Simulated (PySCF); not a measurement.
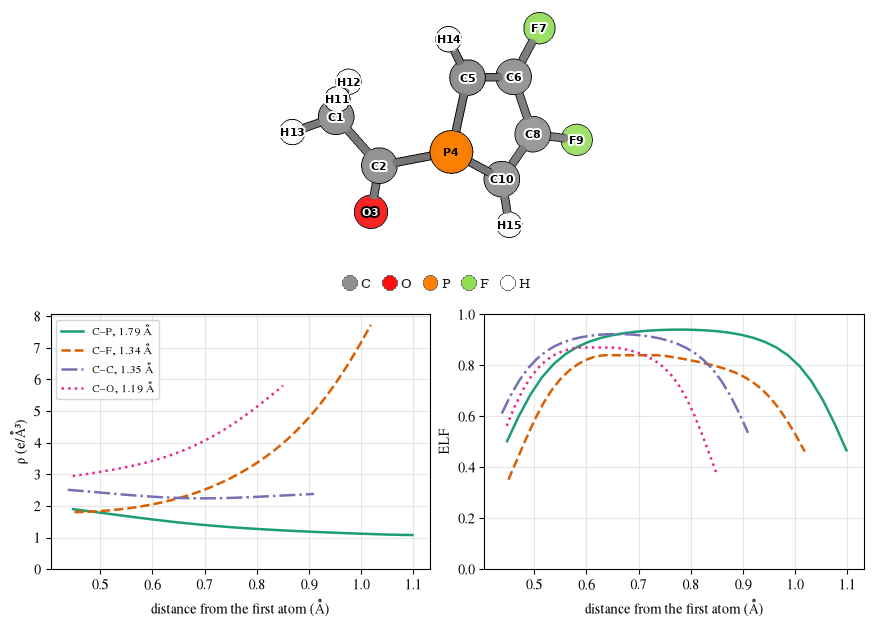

Figure 1: C6H5F2OP (SMILES CC(=O)p1cc(F)c(F)c1). Total electron density and ELF along straight lines between neighbouring atoms. The curves leave out the atomic cores. The structure is drawn too.

Geometry: GFN2-xTB.

The calculation used PySCF, PBE0/pcSseg-1, SCF density, gas phase, non-relativistic.

The calculation's input:

```
{"job": {"kind": "nmr", "xc": "PBE0", "basis": "pcSseg-1"}, "charge": 0, "multiplicity": 1}
C     -2.355961     0.423403    -0.197367
C     -1.497916    -0.790420    -0.050089
O     -1.700812    -1.862098    -0.534354
P     -0.033678    -0.563494     1.117967
C      0.608875     1.039606     0.625138
C      1.799295     0.876336     0.014051
F      2.587973     1.879822    -0.382275
C      2.160348    -0.498374    -0.235636
F      3.292113    -0.804529    -0.875477
C      1.255593    -1.399835     0.194385
H     -2.484849     0.906393     0.769702
H     -1.854268     1.124827    -0.863098
H     -3.320700     0.153949    -0.622317
H      0.199073     1.989481     0.917449
H      1.340501    -2.467079     0.100008
```

Command:

```sh
OMP_NUM_THREADS=1 python probes_run.py task.json out
```

> Compare the contacts.

C–P (1.79 Å): ρ is about 1.2 e/Å³ halfway; the ELF peaks at about 0.95 between the atoms, as expected for a shared electron pair.
C–F (1.34 Å): the density is about 2.3 e/Å³ at the midpoint; the ELF peaks at about 0.85 between the atoms: a shared but strongly polarised pair.
C–C (1.35 Å): ρ is about 2.2 e/Å³ halfway; the ELF peaks at about 0.90 between the atoms; localised, covalent bonding.
C–O (1.19 Å): the density is about 3.4 e/Å³ at the midpoint; the ELF peaks at about 0.85 between the atoms: a short, multiple covalent bond.

Time and hardware: the PBE0/pcSseg-1 NMR shielding run behind this (15 atoms in its input) needed 79 s (wall time) on one thread of Arm Neoverse N1, with a peak memory of 1 GiB. The host was shared with other jobs.
